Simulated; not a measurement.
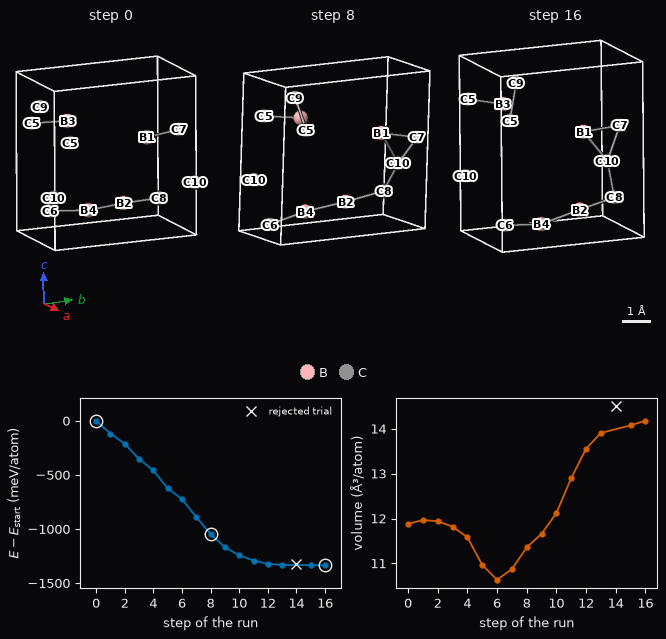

Frames of a relaxation of crystalline B$_{2}$C$_{3}$ (a generated structure, set up in P1) (coarse preliminary run), marked on the history of the run. The picture is a ball-and-stick view of the cell of the calculation, seen slightly off an axis.

All numbers below come from an electronic-structure code, DFT PBE, scalar-relativistic, plane waves, PAW.

Input file:
```yaml
crystal:
  lattice:
    - [-3.4921199653, 0.0203368403, 0.0091443352]
    - [0.0150612143, -0.0250003854, -5.6866573713]
    - [0.0352244407, -5.9844833543, -0.0262905383]
  atoms:
    - { symbol: B, position: [-0.0117082037, 0.6573249866, 0.6449905647] }
    - { symbol: B, position: [0.4891133872, 0.6231196978, 0.1732061333] }
    - { symbol: B, position: [0.0207869726, 0.3567618132, 0.6586643879] }
    - { symbol: B, position: [0.5193599581, 0.3664018236, 0.1572531421] }
    - { symbol: C, position: [0.0101409033, 0.1085537014, 0.6661948441] }
    - { symbol: C, position: [0.4851169934, 0.1060481638, 0.1741630611] }
    - { symbol: C, position: [-0.0453922479, 0.8922926157, 0.668098716] }
    - { symbol: C, position: [0.5156655937, 0.8694915106, 0.1845944191] }
    - { symbol: C, position: [0.5316449888, 0.0242646804, 0.8432965165] }
    - { symbol: C, position: [-0.0147283455, -0.0042589932, 0.3295382152] }
basis:
  ecutwfc: 420
kpoints:
  mp_grid: { grid: [6, 4, 4] }
hamiltonian:
  xc: pbe
scf:
  occupations: { method: gaussian, width: 0.2 }
  lower_state_search: "off"
output:
  forces: true
  stress: true
  eigenvalues: true
relax:
  adjacent_minimum: "off"
  f_tol: 0.025
  max_steps: 60
  cell: { stress_tol: 0.25 }
```

Launched with:
```bash
dft run input.yaml --threads 1 --pin off --max-ram 2560MiB --backend cpu --events-out ev --progress --plain --runs-dir out
```

> What happens along the run?

The run was cut off at its time limit before the relaxation converged, so the last structure is only a point on the way. C10 moves most relative to the cell: 1.47 Å along [−3 −2 1]. By element the largest moves are C 1.47 Å, B 1.03 Å. Cell: a 3.492 → 3.774 Å (+8.1 %), b 5.687 → 5.694 Å (+0.1 %), c 5.985 → 6.599 Å (+10.3 %), α 89.5° → 89.9°, β 90.7° → 90.9°, γ 90.3° → 90.0°. Volume +19.3 %. Some distances before and after: C6–C10 2.079 → 4.577 Å, B4–C9 2.718 → 1.522 Å, B1–C10 2.684 → 1.521 Å, B2–C10 2.885 → 2.057 Å. New near contacts form, among them: B1–C10 (2.68 → 1.52 Å), B4–C9 (2.72 → 1.52 Å), C5–C9 (2.04 → 1.42 Å), C6–C9 (2.05 → 1.38 Å). Bond angles that change, for instance: B3–C5–C7 172.4° → 141.6°, B2–C8–C6 170.1° → 141.4°, B4–C6–C8 170.8° → 158.3°. The space group stays P1 (No. 1). The energy falls by 1335 meV per atom in 15 accepted moves (16 points after the start). The largest force component goes from 7.1 to 0.18 eV/Å. The pressure goes from 4.55 to −0.11 GPa. The line search rejected the trial step at point 14 of the run, counted from 0. From step 0 to 8: C10 moves most (1.14 Å), volume −4.4 %, energy −1046 meV per atom. From step 8 to 16: B4 moves most (1.00 Å), volume +24.9 %, energy −289 meV per atom.

```csv
step,"E − E(0), meV/atom","largest force component, eV/Å","pressure, GPa","volume, Å³/atom",note
0,0.00,7.1236,4.55,11.884,
1,-117.55,1.7393,0.05,11.965,
2,-211.38,2.4959,-2.09,11.941,
3,-351.66,4.2510,-3.69,11.817,
4,-458.38,3.1151,-0.72,11.584,
5,-622.18,4.5571,3.21,10.968,
6,-723.68,2.4398,9.11,10.635,
7,-888.51,3.0497,6.98,10.872,
8,-1046.21,2.4998,-0.45,11.356,
9,-1167.69,2.2457,2.49,11.659,
10,-1242.03,1.0151,2.22,12.120,
11,-1291.44,0.7622,0.25,12.900,
12,-1321.28,0.2764,0.09,13.554,
13,-1331.39,0.2472,0.59,13.906,
14,-1322.85,1.6939,-2.37,14.498,rejected
15,-1333.13,0.1883,0.33,14.075,
16,-1335.05,0.1831,-0.11,14.180,
```

Limits of the set-up: without a dispersion correction the spacing of layers or molecules that only dispersion holds together is unreliable.

Cost: the PBE cell relaxation behind this (10 atoms in its input) was stopped at its time limit after 9.6 min of wall time on one thread of Intel Xeon at 2.5 GHz (Skylake/Cascade Lake), with a peak memory of 0.44 GiB. The host was shared, and the program was a development build.
